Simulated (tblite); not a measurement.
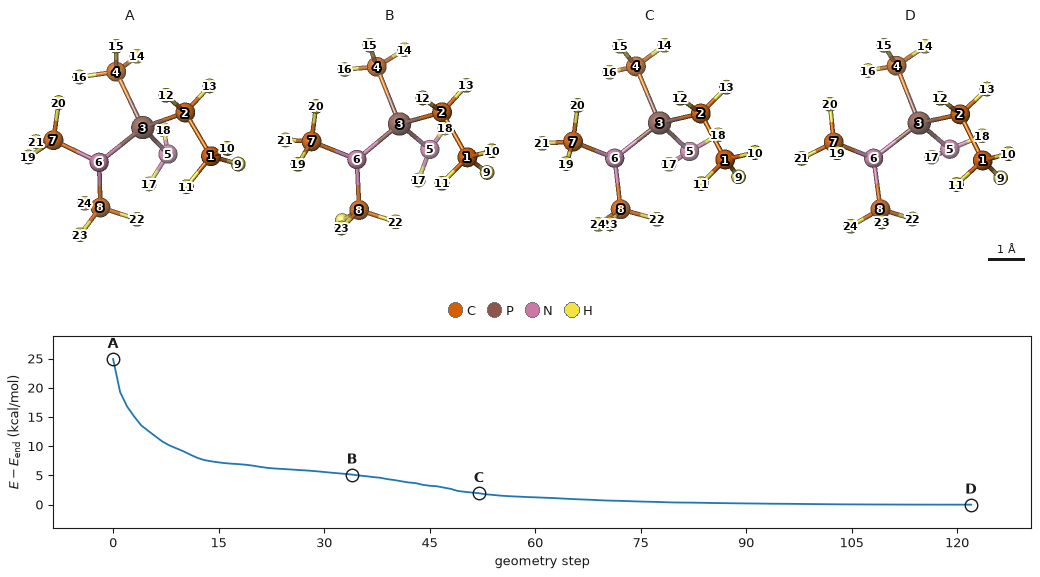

Frames of a relaxation of C5H16N2P (charge +1), marked on the history of the run. The picture is a ball-and-stick view, seen at a tilt.

Theory: tblite 0.8.0, GFN2-xTB geometry optimisation, gas phase. 

> Describe the path.

The largest move after the best rigid fit is that of H18, 1.27 Å. Largest moves by element: H 1.27 Å, N 0.72 Å, C 0.27 Å, P 0.24 Å. Some distances before and after: P3–N5 1.746 → 1.646 Å, P3–N6 1.744 → 1.650 Å, C2–P3 1.787 → 1.834 Å, N5–H17 1.051 → 1.013 Å. Among the angles between lasting bonds that change: P3–N6–C8 107.7° → 120.1°, P3–N5–H18 105.9° → 116.8°, C2–P3–N6 108.9° → 118.6°. Among other motions, groups turn about P3–N5 by about 55°, C1–C2 by about 25°. The energy falls by 24.9 kcal/mol in 122 geometry steps. From step 0 to 34: H18 moves most (0.63 Å), energy −19.8 kcal/mol. From step 34 to 52: H17 moves most (0.61 Å), energy −3.19 kcal/mol. From step 52 to 122: H21 moves most (0.50 Å), energy −1.96 kcal/mol.

| step | E − E(0), kcal/mol |
| --- | --- |
| 0 | 0.00 |
| 1 | -5.67 |
| 2 | -8.14 |
| 3 | -9.84 |
| 4 | -11.36 |
| 5 | -12.29 |
| 6 | -13.21 |
| 7 | -14.11 |
| 8 | -14.78 |
| 9 | -15.28 |
| 10 | -15.79 |
| 16 | -17.83 |
| 22 | -18.63 |
| 28 | -19.12 |
| 34 | -19.78 |
| 39 | -20.55 |
| 45 | -21.69 |
| 51 | -22.85 |
| 57 | -23.52 |
| 63 | -23.82 |
| 69 | -24.16 |
| 75 | -24.39 |
| 81 | -24.57 |
| 87 | -24.67 |
| 93 | -24.75 |
| 98 | -24.81 |
| 104 | -24.87 |
| 110 | -24.90 |
| 116 | -24.92 |
| 122 | -24.93 |
